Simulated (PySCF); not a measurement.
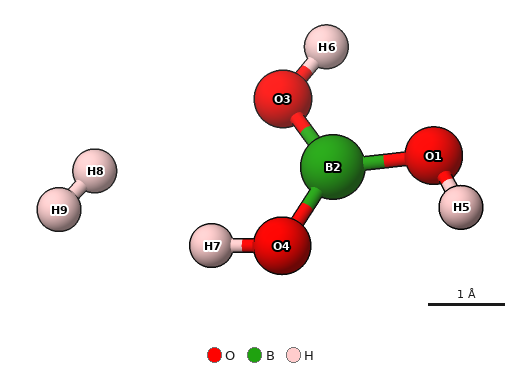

**Figure 1.** The structure (ball-and-stick view, seen at a tilt; atoms are numbered from 1 in the order of the input). Bond lengths as drawn: B–O 1.36 to 1.37 Å, H–H 0.76 Å and H–O 0.96 Å.

Run report: BH$_{5}$O$_{3}$, NMR shielding calculation

BH$_{5}$O$_{3}$, SMILES OB(O)O.[H][H], computed with GIAO PBE0/pcSseg-2 NMR shielding, non-relativistic, gas phase (PySCF 2.14.0).

The geometry comes from this level: PBE0-D3(BJ)/def2-SVPD. Figures and captions count atoms from 1; the log counts them from 0 in places.

**The program's output**
```
coarse grid: 7448 points
cycle   1  E = -253.3328584640  dE =  3.741e-01  |g| = 1.023e+00  |ddm| = 1.783e+00
cycle   2  E = -253.1779612368  dE =  1.549e-01  |g| = 1.397e+00  |ddm| = 1.023e+00
cycle   3  E = -253.5125584629  dE = -3.346e-01  |g| = 4.148e-02  |ddm| = 6.175e-01
cycle   4  E = -253.5128434800  dE = -2.850e-04  |g| = 1.107e-02  |ddm| = 2.448e-02
cycle   5  E = -253.5128648267  dE = -2.135e-05  |g| = 3.377e-03  |ddm| = 8.818e-03
cycle   6  E = -253.5128668368  dE = -2.010e-06  |g| = 1.074e-03  |ddm| = 2.289e-03
final grid: 71696 points
cycle   7  E = -253.5049974048  dE = -9.212e-05  |g| = 4.609e-03  |ddm| = 3.509e-02
cycle   8  E = -253.5049951975  dE =  2.207e-06  |g| = 5.790e-03  |ddm| = 3.999e-03
cycle   9  E = -253.5050006368  dE = -5.439e-06  |g| = 4.953e-04  |ddm| = 2.369e-03
cycle  10  E = -253.5050006648  dE = -2.793e-08  |g| = 2.933e-04  |ddm| = 3.451e-04
cycle  11  E = -253.5050006792  dE = -1.443e-08  |g| = 5.877e-05  |ddm| = 1.379e-04
cycle  12  E = -253.5050006798  dE = -6.070e-10  |g| = 1.094e-05  |ddm| = 3.459e-05
converged SCF energy = -253.5050006798

GIAO shielding tensors (ppm)
atom      isotropic    diamagn.    paramagn.     s11        s22        s33       span
  0 O      253.302     387.977    -134.676    187.337    271.741    300.826    113.489
  1 B       80.285     195.085    -114.799     76.807     78.791     85.258      8.451
  2 O      253.966     388.054    -134.088    190.086    276.765    295.049    104.963
  3 O      250.449     387.770    -137.321    185.944    276.574    288.829    102.885
  4 H       28.464      31.574      -3.110     21.643     24.471     39.278     17.634
  5 H       28.442      31.555      -3.112     21.565     24.514     39.249     17.684
  6 H       27.862      32.233      -4.371     19.880     23.934     39.773     19.892
  7 H       25.481      26.577      -1.096     22.683     25.024     28.736      6.053
  8 H       26.304      26.862      -0.558     24.410     25.573     28.930      4.520

== part 1 alone, relaxed ==
coarse grid: 6208 points
cycle   1  E = -252.1644507246  dE =  5.948e-01  |g| = 1.022e+00  |ddm| = 1.714e+00
cycle   2  E = -252.0110355186  dE =  1.534e-01  |g| = 1.394e+00  |ddm| = 1.015e+00
cycle   3  E = -252.3437946516  dE = -3.328e-01  |g| = 4.132e-02  |ddm| = 6.106e-01
cycle   4  E = -252.3440751977  dE = -2.805e-04  |g| = 1.092e-02  |ddm| = 2.396e-02
cycle   5  E = -252.3440963677  dE = -2.117e-05  |g| = 2.998e-03  |ddm| = 8.754e-03
cycle   6  E = -252.3440981409  dE = -1.773e-06  |g| = 3.923e-04  |ddm| = 2.158e-03
final grid: 60952 points
cycle   7  E = -252.3352182492  dE = -8.487e-05  |g| = 4.635e-03  |ddm| = 3.247e-02
cycle   8  E = -252.3352162914  dE =  1.958e-06  |g| = 5.662e-03  |ddm| = 3.898e-03
cycle   9  E = -252.3352214674  dE = -5.176e-06  |g| = 4.030e-04  |ddm| = 2.282e-03
cycle  10  E = -252.3352214906  dE = -2.319e-08  |g| = 1.550e-04  |ddm| = 2.867e-04
cycle  11  E = -252.3352214955  dE = -4.923e-09  |g| = 2.169e-05  |ddm| = 1.051e-04
cycle  12  E = -252.3352214955  dE = -3.325e-11  |g| = 1.603e-05  |ddm| = 1.428e-05
converged SCF energy = -252.3352214955

GIAO shielding tensors (ppm)
atom      isotropic    diamagn.    paramagn.     s11        s22        s33       span
  0 O      254.399     387.452    -133.053    187.314    275.535    300.348    113.034
  1 B       80.453     194.565    -114.111     77.840     77.847     85.674      7.834
  2 O      254.415     387.397    -132.982    187.343    275.552    300.350    113.008
  3 O      254.435     387.415    -132.980    187.372    275.561    300.371    112.999
  4 H       28.442      31.263      -2.821     21.637     24.462     39.226     17.589
  5 H       28.440      31.238      -2.798     21.637     24.458     39.226     17.589
  6 H       28.441      31.228      -2.787     21.636     24.457     39.229     17.593

== part 2 alone, relaxed ==
coarse grid: 1240 points
cycle   1  E = -1.1672428289  dE = -2.330e-01  |g| = 2.438e-02  |ddm| = 4.988e-01
cycle   2  E = -1.1674467027  dE = -2.039e-04  |g| = 3.676e-03  |ddm| = 1.856e-02
cycle   3  E = -1.1674519696  dE = -5.267e-06  |g| = 9.956e-05  |ddm| = 2.451e-03
final grid: 10744 points
cycle   4  E = -1.1685974351  dE = -5.158e-06  |g| = 3.840e-04  |ddm| = 1.305e-03
cycle   5  E = -1.1685974975  dE = -6.246e-08  |g| = 6.937e-05  |ddm| = 3.391e-04
cycle   6  E = -1.1685974989  dE = -1.423e-09  |g| = 2.816e-06  |ddm| = 3.888e-05
cycle   7  E = -1.1685974989  dE = -3.002e-12  |g| = 8.321e-08  |ddm| = 2.323e-06
converged SCF energy = -1.1685974989

GIAO shielding tensors (ppm)
atom      isotropic    diamagn.    paramagn.     s11        s22        s33       span
  0 H       26.297      26.547      -0.250     25.754     25.754     27.382      1.628
  1 H       26.297      26.547      -0.250     25.754     25.754     27.382      1.628
```

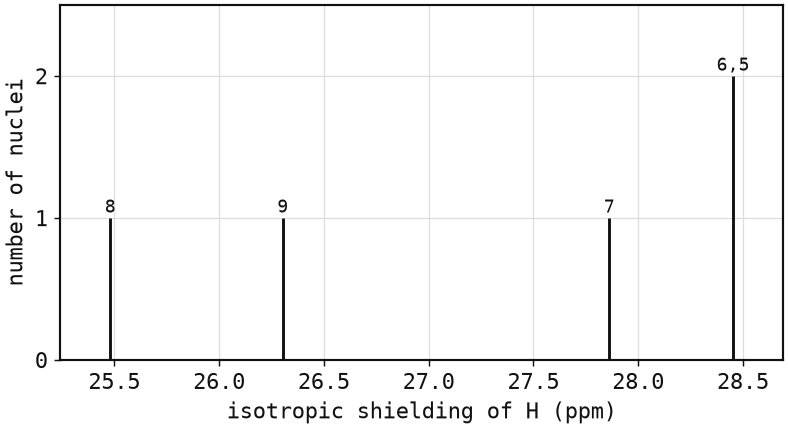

**Figure 2.** Isotropic shieldings of the hydrogen nuclei in this fixed geometry, labelled by atom number; shielding grows to the right, so chemical shift grows to the left. The least shielded is H8 (25.5 ppm), the most shielded H5 (28.5 ppm).

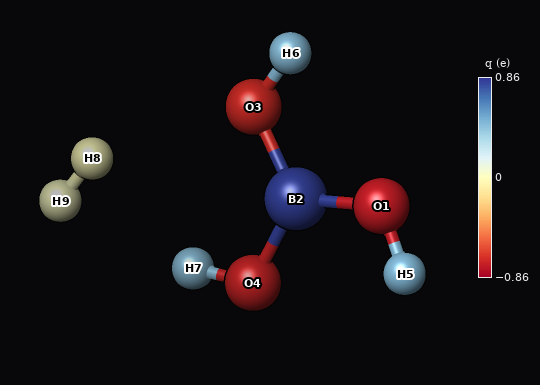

**Figure 3.** ESP-fitted charges, as the colour of each atom (ball-and-stick view, seen at a tilt; atoms are numbered from 1 in the order of the input). By element: O −0.75 to −0.69, B +0.82 and H −0.01 to +0.47 e.

This output came from the following input.

**The input**
```
{"job": {"kind": "nmr", "xc": "PBE0", "basis": "pcSseg-2"}, "charge": 0, "multiplicity": 1, "parts": [{"atoms": "0-6", "charge": 0, "multiplicity": 1}, {"atoms": "7-8", "charge": 0, "multiplicity": 1}]}
O     -1.232376    -0.143462     0.118904
B      0.116008    -0.018650    -0.058449
O      0.663010     1.219293    -0.254799
O      0.915015    -1.123717    -0.040964
H     -1.507078    -1.054535     0.246280
H      0.006191     1.919383    -0.249414
H      1.842087    -0.912175    -0.183007
H      3.245138     0.583076    -0.574360
H      3.765595     0.029958    -0.634310
```

The first line tells a small driver script what to run in PySCF; the rest is the geometry in Å.

Launch command:
```bash
OMP_NUM_THREADS=1 python <driver script> task.json out
```

**Key numbers**

| quantity | value |
| --- | --- |
| outcome | converged |
| total energy | −253.505001 hartree |
| HOMO | −9.34 eV |
| LUMO | 0.45 eV |
| dipole moment | 0.13 D |
| isotropic shielding, O | 250.4 to 254.0 ppm |
| isotropic shielding, B | 80.3 ppm |
| isotropic shielding, H | 25.5 to 28.5 ppm |
| hardware | 1 CPU thread, shared host |
| wall time | 26 s |
| peak memory | 0.8 GiB |

Hardware used: one thread of Arm Neoverse V2. The machine was shared with other jobs.
